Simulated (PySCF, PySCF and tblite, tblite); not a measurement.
# C₇H₁₂O: conformers and averaged spectra

Aim: find the conformers of C₇H₁₂O (`CO[C@@H]1C[C@H]2C[C@@H]1C2`), weigh them, and average their properties.

Computed with tblite 0.8.0 (tight binding) and PySCF 2.14.0 (DFT, with response routines of our own); each step states its level. Atoms count from 0 throughout.

## 1. The molecule as given

20 atoms, charge 0, multiplicity 1; geometry from: MMFF94s geometry.

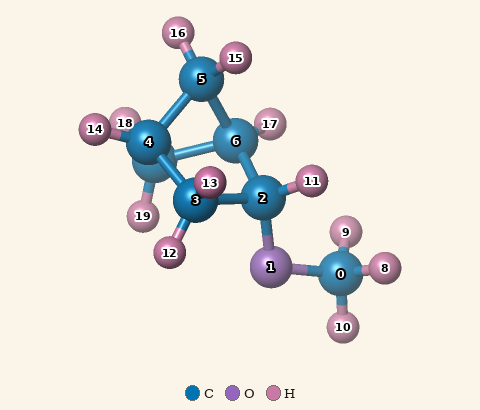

The starting geometry (carbon blue, oxygen purple, hydrogen pink), atoms numbered.

## 2. GFN2-xTB relaxation, conformer 1

The job: settings as JSON, then the geometry in Å.

```
{"job": {"xc": "GFN2-xTB", "basis": "xTB", "kind": "relax"}, "charge": 0, "multiplicity": 1}
C      2.636600     0.875300     0.043700
O      1.532400     0.458900    -0.771400
C      0.673600    -0.438700    -0.069900
C     -0.306700    -1.085100    -1.076400
C     -1.626700    -0.536800    -0.526000
C     -1.516700    -0.675900     1.014200
C     -0.350900     0.343700     0.765400
C     -1.345100     0.979000    -0.248900
H      3.241200     0.017100     0.348600
H      2.269900     1.418200     0.931000
H      3.248000     1.550900    -0.550600
H      1.218900    -1.189500     0.499200
H     -0.129000    -0.799000    -2.096800
H     -0.277900    -2.185300    -0.993800
H     -2.562500    -0.809000    -1.015200
H     -1.233800    -1.658200     1.416600
H     -2.362000    -0.297300     1.600400
H     -0.013100     0.938900     1.609500
H     -2.184500     1.545100     0.184700
H     -0.916900     1.558400    -1.067500
```

The run is started by

```console
$ OMP_NUM_THREADS=1 python ens_run.py task.json out
```

The driver reads the study from task.json and runs its stages one after another.

Standard output:

```text
step      E/eV     max force
  0    -684.16375    1.899
  1    -684.31405    0.764
  2    -684.36481    0.485
  3    -684.39332    0.352
  4    -684.40648    0.258
  5    -684.41498    0.208
  6    -684.42028    0.197
  7    -684.42536    0.172
  8    -684.42952    0.135
  9    -684.43265    0.142
 10    -684.43501    0.130
 11    -684.43723    0.109
 12    -684.43953    0.101
 13    -684.44168    0.096
 14    -684.44326    0.086
 15    -684.44415    0.066
 16    -684.44457    0.034
 17    -684.44457    0.034
 18    -684.44469    0.028
 19    -684.44490    0.023
 20    -684.44497    0.024
 21    -684.44511    0.022
 22    -684.44518    0.020
 23    -684.44528    0.028
 24    -684.44539    0.030
 25    -684.44552    0.028
 26    -684.44564    0.025
 27    -684.44576    0.028
 28    -684.44593    0.037
 29    -684.44617    0.044
 30    -684.44644    0.043
 31    -684.44669    0.033
 32    -684.44690    0.031
 33    -684.44708    0.032
 34    -684.44723    0.027
 35    -684.44736    0.021
 36    -684.44747    0.023
 37    -684.44761    0.027
 38    -684.44776    0.033
 39    -684.44794    0.031
 40    -684.44813    0.027
 41    -684.44832    0.032
 42    -684.44853    0.030
 43    -684.44873    0.035
 44    -684.44892    0.033
 45    -684.44907    0.028
 46    -684.44919    0.025
 47    -684.44928    0.023
 48    -684.44936    0.023
 49    -684.44945    0.024
 50    -684.44955    0.023
 51    -684.44963    0.024
 52    -684.44971    0.023
 53    -684.44977    0.015
 54    -684.44984    0.017
 55    -684.44990    0.019
 56    -684.44997    0.021
 57    -684.45003    0.023
 58    -684.45010    0.017
 59    -684.45015    0.017
 60    -684.45021    0.020
 61    -684.45027    0.023
 62    -684.45035    0.026
 63    -684.45043    0.019
 64    -684.45050    0.020
 65    -684.45056    0.020
 66    -684.45062    0.019
 67    -684.45069    0.020
 68    -684.45075    0.013
 69    -684.45078    0.008
 70    -684.45079    0.013
 71    -684.45080    0.009
 72    -684.45082    0.007
 73    -684.45083    0.006
 74    -684.45083    0.006
 75    -684.45084    0.005
 76    -684.45084    0.005
 77    -684.45085    0.004
 78    -684.45085    0.005
 79    -684.45085    0.005
 80    -684.45086    0.004
 81    -684.45086    0.006
 82    -684.45087    0.005
 83    -684.45087    0.007
 84    -684.45088    0.008
 85    -684.45089    0.006
 86    -684.45089    0.006
 87    -684.45089    0.005
 88    -684.45090    0.005
 89    -684.45090    0.005
 90    -684.45091    0.006
 91    -684.45091    0.006
 92    -684.45092    0.006
 93    -684.45092    0.005
 94    -684.45092    0.004
```

Gain 0.287 eV; displacement 0.12 Å root mean square.

**GFN2-xTB relaxation, conformer 2**

The job: settings as JSON, then the geometry in Å.

```
{"job": {"xc": "GFN2-xTB", "basis": "xTB", "kind": "relax"}, "charge": 0, "multiplicity": 1}
C      2.817300    -0.352600     0.010300
O      1.523800    -0.639700     0.544900
C      0.488100    -0.406000    -0.369600
C      0.078600     1.087600    -0.454700
C     -1.357500     0.973000     0.078700
C     -1.952500    -0.280900    -0.647600
C     -0.824900    -0.968800     0.188900
C     -1.269000     0.032500     1.312200
H      2.882200     0.698800    -0.280200
H      3.010800    -0.994600    -0.844900
H      3.558000    -0.548000     0.778200
H      0.706600    -0.834500    -1.353400
H      0.688500     1.729600     0.196400
H      0.105300     1.451100    -1.478200
H     -1.969200     1.883100     0.141200
H     -1.848600    -0.318900    -1.721500
H     -2.976700    -0.541100    -0.376400
H     -0.905800    -2.046900     0.383900
H     -2.227600    -0.197400     1.807900
H     -0.532600     0.284300     2.080900
```

Standard output:

```text
step      E/eV     max force
  0    -684.19526    1.891
  1    -684.31946    0.772
  2    -684.36851    0.444
  3    -684.39317    0.363
  4    -684.40520    0.264
  5    -684.41305    0.190
  6    -684.41737    0.156
  7    -684.42123    0.143
  8    -684.42470    0.137
  9    -684.42752    0.139
 10    -684.42954    0.121
 11    -684.43123    0.104
 12    -684.43307    0.091
 13    -684.43498    0.085
 14    -684.43640    0.083
 15    -684.43713    0.061
 16    -684.43745    0.034
 17    -684.43745    0.034
 18    -684.43754    0.024
 19    -684.43767    0.018
 20    -684.43771    0.016
 21    -684.43778    0.017
 22    -684.43780    0.013
 23    -684.43783    0.015
 24    -684.43786    0.014
 25    -684.43789    0.010
 26    -684.43790    0.009
 27    -684.43792    0.010
 28    -684.43794    0.012
 29    -684.43797    0.014
 30    -684.43799    0.012
 31    -684.43802    0.012
 32    -684.43804    0.013
 33    -684.43807    0.012
 34    -684.43809    0.012
 35    -684.43811    0.009
 36    -684.43814    0.013
 37    -684.43816    0.011
 38    -684.43819    0.014
 39    -684.43822    0.011
 40    -684.43824    0.011
 41    -684.43826    0.010
 42    -684.43829    0.013
 43    -684.43831    0.014
 44    -684.43834    0.012
 45    -684.43836    0.013
 46    -684.43838    0.009
 47    -684.43840    0.011
 48    -684.43841    0.011
 49    -684.43843    0.011
 50    -684.43845    0.010
 51    -684.43847    0.007
 52    -684.43847    0.005
 53    -684.43848    0.005
 54    -684.43849    0.006
 55    -684.43849    0.007
 56    -684.43850    0.008
 57    -684.43850    0.006
 58    -684.43850    0.004
 59    -684.43851    0.005
 60    -684.43851    0.005
 61    -684.43851    0.005
 62    -684.43852    0.004
```

Relaxing gained 0.243 eV and moved the atoms by 0.06 Å on average (rms).

## 3. Shieldings, conformer 1: B3LYP/pcSseg-1 in dichloromethane

The job: settings as JSON, then the geometry in Å.

```
{"job": {"xc": "B3LYP", "basis": "pcSseg-1", "solvent": "dichloromethane", "kind": "nmr", "pop": true}, "charge": 0, "multiplicity": 1}
C      2.577532     0.903931     0.033460
O      1.554054     0.367923    -0.762642
C      0.634163    -0.437877    -0.061953
C     -0.360804    -1.069228    -1.063373
C     -1.664675    -0.500206    -0.504922
C     -1.473386    -0.725061     1.003075
C     -0.372332     0.328529     0.817330
C     -1.277390     0.964465    -0.248303
H      3.112990     0.114253     0.576516
H      2.194621     1.630933     0.758520
H      3.265445     1.405095    -0.645251
H      1.183365    -1.191067     0.525169
H     -0.143862    -0.717514    -2.070177
H     -0.334369    -2.157416    -1.050120
H     -2.583495    -0.772908    -1.016328
H     -1.170733    -1.718683     1.330217
H     -2.305564    -0.368173     1.604737
H      0.023644     0.895684     1.655116
H     -2.083002     1.560818     0.172077
H     -0.781347     1.497178    -1.056184
```

Standard output:

```text
coarse grid: 16128 points
cycle   1  E = -348.9353454432  dE =  1.161e+00  |g| = 6.570e-01  |ddm| = 3.916e+00
cycle   2  E = -348.8474352817  dE =  8.791e-02  |g| = 9.520e-01  |ddm| = 1.472e+00
cycle   3  E = -349.0242215970  dE = -1.768e-01  |g| = 8.635e-02  |ddm| = 9.750e-01
cycle   4  E = -349.0252321006  dE = -1.011e-03  |g| = 4.356e-02  |ddm| = 8.685e-02
cycle   5  E = -349.0256313417  dE = -3.992e-04  |g| = 8.355e-03  |ddm| = 4.272e-02
cycle   6  E = -349.0256432733  dE = -1.193e-05  |g| = 3.242e-03  |ddm| = 1.058e-02
cycle   7  E = -349.0256456862  dE = -2.413e-06  |g| = 2.413e-04  |ddm| = 2.816e-03
final grid: 154128 points
cycle   8  E = -349.1040955928  dE = -6.436e-05  |g| = 8.148e-03  |ddm| = 4.845e-02
cycle   9  E = -349.1040807627  dE =  1.483e-05  |g| = 1.169e-02  |ddm| = 1.673e-02
cycle  10  E = -349.1041110033  dE = -3.024e-05  |g| = 1.068e-03  |ddm| = 1.025e-02
cycle  11  E = -349.1041112158  dE = -2.125e-07  |g| = 2.985e-04  |ddm| = 1.244e-03
cycle  12  E = -349.1041112312  dE = -1.535e-08  |g| = 7.828e-05  |ddm| = 2.852e-04
cycle  13  E = -349.1041112322  dE = -1.031e-09  |g| = 2.836e-05  |ddm| = 7.867e-05
cycle  14  E = -349.1041112324  dE = -1.805e-10  |g| = 2.428e-06  |ddm| = 2.282e-05
converged SCF energy = -349.1041112324

GIAO shielding tensors (ppm)
atom      isotropic    diamagn.    paramagn.     s11        s22        s33       span
  0 C      122.217     242.695    -120.478     88.375     99.110    179.167     90.792
  1 O      290.660     397.871    -107.211    259.705    288.599    323.675     63.970
  2 C       94.648     245.379    -150.731     66.254     75.520    142.171     75.917
  3 C      140.428     247.981    -107.553    125.065    140.860    155.359     30.294
  4 C      141.517     251.198    -109.682    125.115    138.286    161.149     36.034
  5 C      142.152     252.872    -110.721    132.894    141.682    151.879     18.985
  6 C      139.333     245.013    -105.681    121.374    145.881    150.743     29.369
  7 C      145.776     249.884    -104.108    131.979    148.718    156.631     24.652
  8 H       28.438      28.489      -0.050     24.661     25.896     34.757     10.097
  9 H       28.132      29.867      -1.735     23.510     26.535     34.352     10.842
 10 H       27.965      27.826       0.139     23.900     25.262     34.733     10.833
 11 H       27.817      32.176      -4.359     24.333     28.212     30.906      6.573
 12 H       30.455      30.818      -0.363     26.649     28.652     36.065      9.415
 13 H       29.694      30.226      -0.532     26.167     27.034     35.880      9.713
 14 H       29.496      31.538      -2.042     24.730     26.447     37.312     12.583
 15 H       30.962      31.895      -0.933     26.169     28.238     38.478     12.308
 16 H       30.095      31.799      -1.704     26.379     27.793     36.113      9.733
 17 H       29.103      32.360      -3.257     23.921     28.127     35.263     11.342
 18 H       30.224      31.642      -1.418     26.630     28.243     35.799      9.169
 19 H       30.549      31.803      -1.255     25.211     29.380     37.056     11.845
```

It took 26 s on 1 thread of Arm Neoverse V2, shared host; peak memory 1 GiB.

Key values: HOMO -6.97 eV, LUMO 1.35 eV; dipole 1.60 D.

## 4. Shieldings, conformer 2: B3LYP/pcSseg-1 in dichloromethane

The job: settings as JSON, then the geometry in Å.

```
{"job": {"xc": "B3LYP", "basis": "pcSseg-1", "solvent": "dichloromethane", "kind": "nmr", "pop": false}, "charge": 0, "multiplicity": 1}
C      2.772338    -0.355696     0.019134
O      1.509867    -0.663578     0.547036
C      0.444322    -0.411744    -0.339657
C      0.029242     1.083070    -0.443592
C     -1.402957     0.967635     0.078168
C     -1.905778    -0.278742    -0.666382
C     -0.865107    -0.980507     0.218418
C     -1.214261     0.054079     1.298894
H      2.868425     0.710447    -0.218528
H      2.972611    -0.934907    -0.891907
H      3.500553    -0.621174     0.783288
H      0.684657    -0.837651    -1.326461
H      0.649108     1.706449     0.200017
H      0.077043     1.463719    -1.463530
H     -1.986615     1.883160     0.126646
H     -1.760113    -0.315845    -1.744767
H     -2.927770    -0.549543    -0.415216
H     -0.882680    -2.048000     0.411951
H     -2.140950    -0.169174     1.820444
H     -0.427085     0.308679     2.003007
```

Standard output:

```text
coarse grid: 16128 points
cycle   1  E = -348.9353418105  dE =  1.161e+00  |g| = 6.578e-01  |ddm| = 3.902e+00
cycle   2  E = -348.8473698808  dE =  8.797e-02  |g| = 9.527e-01  |ddm| = 1.461e+00
cycle   3  E = -349.0243379189  dE = -1.770e-01  |g| = 8.583e-02  |ddm| = 9.651e-01
cycle   4  E = -349.0253535641  dE = -1.016e-03  |g| = 4.254e-02  |ddm| = 8.287e-02
cycle   5  E = -349.0257352754  dE = -3.817e-04  |g| = 8.324e-03  |ddm| = 3.984e-02
cycle   6  E = -349.0257472947  dE = -1.202e-05  |g| = 3.058e-03  |ddm| = 9.966e-03
cycle   7  E = -349.0257494200  dE = -2.125e-06  |g| = 2.705e-04  |ddm| = 2.609e-03
final grid: 154128 points
cycle   8  E = -349.1039758898  dE = -6.655e-05  |g| = 8.340e-03  |ddm| = 4.513e-02
cycle   9  E = -349.1039609069  dE =  1.498e-05  |g| = 1.184e-02  |ddm| = 1.684e-02
cycle  10  E = -349.1039922009  dE = -3.129e-05  |g| = 1.051e-03  |ddm| = 1.010e-02
cycle  11  E = -349.1039924035  dE = -2.026e-07  |g| = 3.235e-04  |ddm| = 1.199e-03
cycle  12  E = -349.1039924219  dE = -1.844e-08  |g| = 7.760e-05  |ddm| = 3.135e-04
cycle  13  E = -349.1039924229  dE = -9.580e-10  |g| = 3.117e-05  |ddm| = 7.966e-05
converged SCF energy = -349.1039924229

GIAO shielding tensors (ppm)
atom      isotropic    diamagn.    paramagn.     s11        s22        s33       span
  0 C      122.349     242.003    -119.654     88.060     99.793    179.195     91.135
  1 O      285.257     398.787    -113.529    238.151    274.859    342.762    104.611
  2 C       94.656     244.844    -150.188     64.325     76.152    143.492     79.167
  3 C      143.255     248.099    -104.845    131.423    145.469    152.873     21.450
  4 C      140.819     248.934    -108.114    124.943    136.631    160.884     35.941
  5 C      142.264     253.538    -111.275    133.252    140.271    153.269     20.017
  6 C      133.683     244.270    -110.587    116.731    131.732    152.587     35.856
  7 C      144.540     250.454    -105.914    131.011    146.903    155.706     24.695
  8 H       28.170      29.077      -0.906     23.927     26.405     34.179     10.252
  9 H       28.405      28.217       0.188     24.617     25.915     34.684     10.067
 10 H       27.952      27.723       0.228     23.791     25.366     34.699     10.908
 11 H       27.901      32.230      -4.329     24.357     28.460     30.885      6.528
 12 H       30.310      31.377      -1.066     26.345     28.749     35.838      9.493
 13 H       29.930      31.043      -1.113     26.137     27.624     36.029      9.892
 14 H       29.383      31.371      -1.988     24.496     26.520     37.133     12.638
 15 H       30.925      31.803      -0.878     26.075     28.353     38.345     12.271
 16 H       30.192      31.747      -1.555     26.369     28.053     36.154      9.785
 17 H       29.470      31.663      -2.193     25.032     27.281     36.097     11.065
 18 H       30.189      31.556      -1.367     26.471     28.321     35.776      9.305
 19 H       30.481      31.689      -1.209     24.890     29.576     36.976     12.086
```

Wall time 23 s (1 thread of Arm Neoverse V2, shared host); peak memory 1 GiB.

In short: HOMO -6.90 eV, LUMO 1.35 eV; dipole 1.52 D.

## 5. Boltzmann average: properties at B3LYP/pcSseg-1 in dichloromethane

The job: settings as JSON, then the geometry in Å.

```
{"job": {"study": "conf", "smiles": "CO[C@@H]1C[C@H]2C[C@@H]1C2", "search": {"seed": 8595, "n_embed": 60, "ff_keep": 14, "window": 3.0, "nmax": 10, "temps": [180, 230, 298.15, 330, 400], "t_ref": 298.15, "order": 0.002}, "level": {"nmr": {"xc": "B3LYP", "basis": "pcSseg-1", "solvent": "dichloromethane"}}, "kind": "conf"}, "charge": 0, "multiplicity": 1}
C      2.577532     0.903931     0.033460
O      1.554054     0.367923    -0.762642
C      0.634163    -0.437877    -0.061953
C     -0.360804    -1.069228    -1.063373
C     -1.664675    -0.500206    -0.504922
C     -1.473386    -0.725061     1.003075
C     -0.372332     0.328529     0.817330
C     -1.277390     0.964465    -0.248303
H      3.112990     0.114253     0.576516
H      2.194621     1.630933     0.758520
H      3.265445     1.405095    -0.645251
H      1.183365    -1.191067     0.525169
H     -0.143862    -0.717514    -2.070177
H     -0.334369    -2.157416    -1.050120
H     -2.583495    -0.772908    -1.016328
H     -1.170733    -1.718683     1.330217
H     -2.305564    -0.368173     1.604737
H      0.023644     0.895684     1.655116
H     -2.083002     1.560818     0.172077
H     -0.781347     1.497178    -1.056184
```

Standard output:

```text
conformer  sym    E(xTB)   E(DFT)   G(298.15 K)  weight  dipole/D
    1     C1      0.000    0.000    0.000   0.5709    1.597
    2     C1      0.286    0.144    0.169   0.4291    1.519

mean shielding (ppm) by class
class atoms           180 K      230 K   298.15 K      330 K      400 K
  0 C  0            122.266     122.27    122.274    122.275    122.277
  1 O  1             288.64    288.483    288.341    288.292    288.207
  2 C  2             94.651     94.651     94.652     94.652     94.652
  3 C  3            141.485    141.567    141.641    141.667    141.711
  4 C  4            141.256    141.236    141.218    141.211      141.2
  5 C  5            142.194    142.197      142.2    142.201    142.203
  6 C  6            137.221    137.056    136.909    136.857    136.768
  7 C  7            145.314    145.278    145.246    145.234    145.215
  8 H  8,9,10        28.177     28.177     28.177     28.177     28.177
  9 H  11            27.848     27.851     27.853     27.854     27.855
 10 H  12            30.401     30.397     30.393     30.392      30.39
 11 H  13            29.782     29.789     29.795     29.797     29.801
 12 H  14            29.454     29.451     29.448     29.447     29.445
 13 H  15            30.948     30.947     30.946     30.945     30.945
 14 H  16            30.131     30.134     30.137     30.137     30.139
 15 H  17             29.24     29.251     29.261     29.264      29.27
 16 H  18            30.211      30.21     30.209     30.209     30.208
 17 H  19            30.523     30.521      30.52     30.519     30.518
```

The search (ETKDG and KDG, MMFF94s, GFN2-xTB) embedded 60 structures, kept 2 distinct ones after the force field and 2 after xTB; 2 were carried on (window 3.0 kcal/mol at the search's own energies). Energies: B3LYP/pcSseg-1 in dichloromethane with D3(BJ).

The conformers at 298 K:

| no. | group | mirror pair | ΔE xTB | ΔE DFT | ΔG | weight (%) | μ (D) | C0–O1–C2–C3 (°) | A, B, C (GHz) |
| --- | --- | --- | --- | --- | --- | --- | --- | --- | --- |
| 1 | C1 | no | 0.00 | 0.00 | 0.00 | 57.1 | 1.60 | -175 | 4.36, 1.61, 1.50 |
| 2 | C1 | no | 0.29 | 0.14 | 0.17 | 42.9 | 1.52 | -79 | 4.64, 1.54, 1.47 |

Energies in kcal/mol. ΔG holds xTB vibrations and rotation, symmetry numbers and mirror pairs.

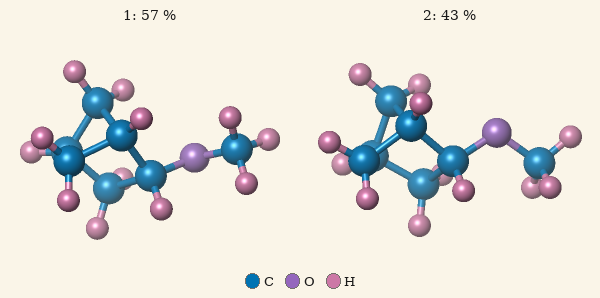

Conformers, most populated first.

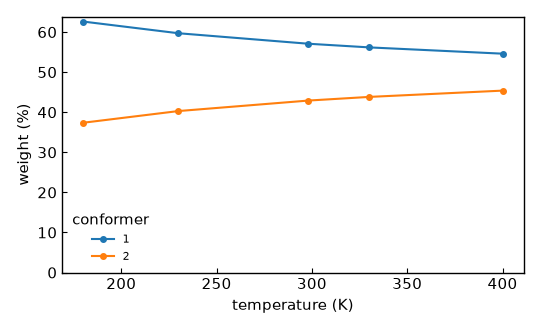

Weights against temperature.

How the weights hang on the way they are made:

| scheme | 1 | 2 | mean μ (D) |
| --- | --- | --- | --- |
| DFT free energy | 57 | 43 | 1.56 |
| DFT energy, symmetry counted | 56 | 44 | 1.56 |
| DFT energy alone | 56 | 44 | 1.56 |
| xTB energy, symmetry counted | 62 | 38 | 1.57 |
| xTB free energy | 63 | 37 | 1.57 |
| lowest conformer only | 100 | 0 | 1.60 |
| equal weights | 50 | 50 | 1.56 |

Shifts against references run at the same level (1H TMS 31.81, 13C TMS 182.7 ppm of shielding), by class of atoms, at 298 K:

| atoms | environment | no. 1 | no. 2 | average |
| --- | --- | --- | --- | --- |
| C2 | sp3 CH bonded to O | 88.0 | 88.0 | 88.0 |
| C0 | methyl carbon bonded to O | 60.5 | 60.3 | 60.4 |
| C6 | sp3 CH in a ring | 43.4 | 49.0 | 45.8 |
| C4 | sp3 CH in a ring | 41.2 | 41.9 | 41.5 |
| C3 | sp3 CH2 in a ring | 42.3 | 39.4 | 41.1 |
| C5 | sp3 CH2 in a ring | 40.5 | 40.4 | 40.5 |
| C7 | sp3 CH2 in a ring | 36.9 | 38.2 | 37.4 |
| H11 | hydrogen on an sp3 CH bonded to O | 3.99 | 3.91 | 3.96 |
| H8, H9, H10 | hydrogen on a methyl carbon bonded to O | 3.63 | 3.64 | 3.63 |
| H17 | hydrogen on an sp3 CH in a ring | 2.71 | 2.34 | 2.55 |
| H14 | hydrogen on an sp3 CH in a ring | 2.32 | 2.43 | 2.36 |
| H13 | hydrogen on an sp3 CH2 in a ring | 2.12 | 1.88 | 2.02 |
| H16 | hydrogen on an sp3 CH2 in a ring | 1.72 | 1.62 | 1.67 |
| H18 | hydrogen on an sp3 CH2 in a ring | 1.59 | 1.62 | 1.60 |
| H12 | hydrogen on an sp3 CH2 in a ring | 1.36 | 1.50 | 1.42 |
| H19 | hydrogen on an sp3 CH2 in a ring | 1.26 | 1.33 | 1.29 |
| H15 | hydrogen on an sp3 CH2 in a ring | 0.85 | 0.89 | 0.86 |
| O1 | ether oxygen | 290.7 (σ) | 285.3 (σ) | 288.3 (σ) |

Effective distances for nuclear Overhauser effects, ⟨r⁻⁶⟩^(−1/6) over all pairs of two classes (Å): H12···H13 1.78; H15···H16 1.79; H18···H19 1.79; H11···H13 2.39; H16···H18 2.41; H12···H19 2.52; H11···H15 2.54; H13···H15 2.57.

## 6. Outcome

| quantity | value |
| --- | --- |
| conformers | 2; the first in weight is no. 1 (C1), 57 % at 298 K |
| root-mean-square dipole | 1.56 D |
| averaged 13C shifts (B3LYP/pcSseg-1 in dichloromethane) | 88.0, 60.4, 45.8, 41.5, 41.1, 40.5, 37.4 ppm |
| averaged 1H shifts (B3LYP/pcSseg-1 in dichloromethane) | 3.96, 3.63, 2.55, 2.36, 2.02, 1.67, 1.60, 1.42, 1.29, 0.86 ppm |

Conformer 1 leads with 57 % at 298 K, and its share goes from 63 % at 180 K to 55 % at 400 K. Among conformers over 5 %, C6 differs by 5.7 ppm, while the average moves by 0.5 ppm from 180 to 400 K.
